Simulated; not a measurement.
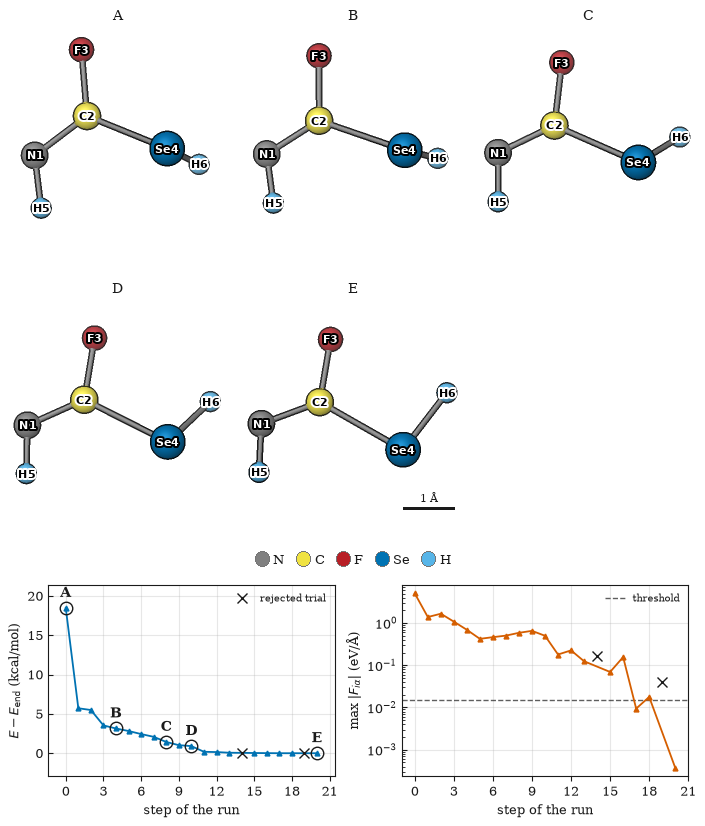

Frames of a relaxation of CH$_{2}$FNSe, marked on the history of the run. A ball-and-stick model, seen face on.

The run prepares an end point of a later path (torsion) calculation, from a guessed geometry.

These are results of RHF/def2-SVP, not measurements. Set-up: no spin polarisation; force threshold 0.015 eV/Å; at most 40 steps.

What happens along the run?

After 18 accepted moves (20 points after the start) the energy has fallen by 18.5 kcal/mol. Largest force component: 5 eV/Å at the start, 0.00037 eV/Å at the end. The line search rejected the trial steps at points 14, 19 of the run. The forces were under the threshold at step 17, but the run went on from there. H6 moves most after the best rigid fit: 1.03 Å. Largest moves by element: H 1.03 Å, Se 0.81 Å, F 0.46 Å, C 0.29 Å, N 0.25 Å. Some distances before and after: Se4–H6 1.577 → 1.451 Å, N1–C2 1.300 → 1.229 Å, N1–H5 1.068 → 1.004 Å, C2–F3 1.354 → 1.309 Å. Bond angles that change, for instance: F3–C2–Se4 120.4° → 112.0°, N1–C2–Se4 121.4° → 127.8°, C2–Se4–H6 91.3° → 95.1°. Groups turn about C2–Se4 by about 85°. The run took 26 s on 1 thread of AMD EPYC 9R14 (Zen 4) (shared host), peak memory 0.18 GiB. From step 0 to 4: H6 moves most (0.15 Å), energy −15.3 kcal/mol. From step 4 to 8: H6 moves most (0.44 Å), energy −1.71 kcal/mol. From step 8 to 10: H6 moves most (0.19 Å), energy −0.53 kcal/mol. From step 10 to 20: H6 moves most (0.31 Å), energy −0.91 kcal/mol.

```
step  E − E(0), kcal/mol  largest force component, eV/Å      note
   0                0.00                         5.0150          
   1              -12.75                         1.3868          
   2              -12.97                         1.6615          
   3              -14.93                         1.0787          
   4              -15.32                         0.6914          
   5              -15.64                         0.4222          
   6              -16.03                         0.4630          
   7              -16.38                         0.5037          
   8              -17.04                         0.5868          
   9              -17.44                         0.6529          
  10              -17.56                         0.4990          
  11              -18.29                         0.1797          
  12              -18.32                         0.2251          
  13              -18.40                         0.1244          
  14              -18.39                         0.1650  rejected
  15              -18.44                         0.0694          
  16              -18.46                         0.1562          
  17              -18.47                         0.0094          
  18              -18.47                         0.0178          
  19              -18.47                         0.0412  rejected
  20              -18.47                         0.0004
```
